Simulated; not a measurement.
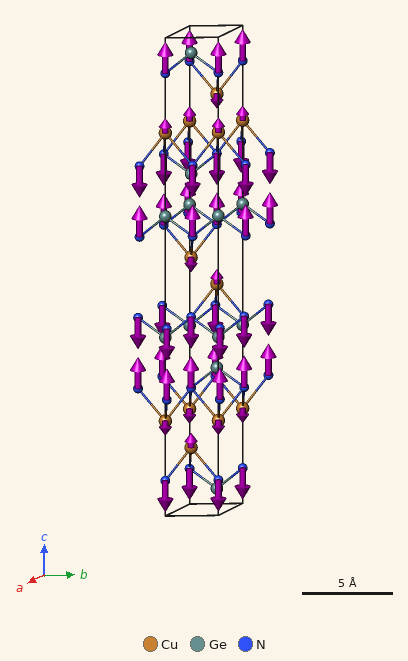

A relaxation of crystalline CuGeN (built on the YOF-166 type type). The starting structure is drawn; purple arrows show the displacements (the part carried along by the change of the cell is left out), magnified 30 times.

The picture is a ball-and-stick view of the conventional cell (3 times the calculation's cell), seen slightly off an axis. Lengths and directions refer to the drawn axes.

Theory: DFT, r2SCAN+rVV10, plane waves, PAW. (plane-wave cutoff 500 eV; k-point mesh 10 × 10 × 10; occupations fermi dirac; smearing width 0.03 eV; no spin polarisation; cell and atoms relaxed; force threshold 0.01 eV/Å; at most 120 steps)

Atoms of which element are displaced furthest, and by how much?

Answer. Nitrogen: up to 0.061 Å, against 0.029 Å for copper.

What happened in the run?

Answer. The largest moves relative to the cell, 0.061 Å, are those of N atoms. Largest moves by element: N 0.061 Å, Cu 0.029 Å. Ge stays in place. The drawn cell changes as follows: a = b 2.965 → 2.958 Å (−0.2 %), c 27.605 → 28.149 Å (+2.0 %); the volume changes by +1.5 %. Some distances before and after: Cu–N 2.395 → 2.480 Å, Ge–N 1.950 → 1.926 Å, Cu–Cu 2.462 → 2.443 Å. Bond angles that change, for instance: N–Cu–N 76.5° → 73.2°, Cu–N–Cu 76.5° → 73.2°, Cu–N–Ge 164.2° → 161.1°. The space group stays R-3m (No. 166). Over 5 accepted moves (6 points after the start) the energy falls by 5.2 meV per atom. Largest force component: 0.41 eV/Å at the start, 0.00039 eV/Å at the end. Pressure: −0.30 GPa at the start and 0.02 GPa at the end. At 1 point the geometry stayed and the basis and grid were re-selected for the new cell (energy shift of 0.1 meV per atom at most each time). Cost: 3 min on 2 threads of Arm Neoverse V1, on a shared host, peak memory 0.87 GiB.
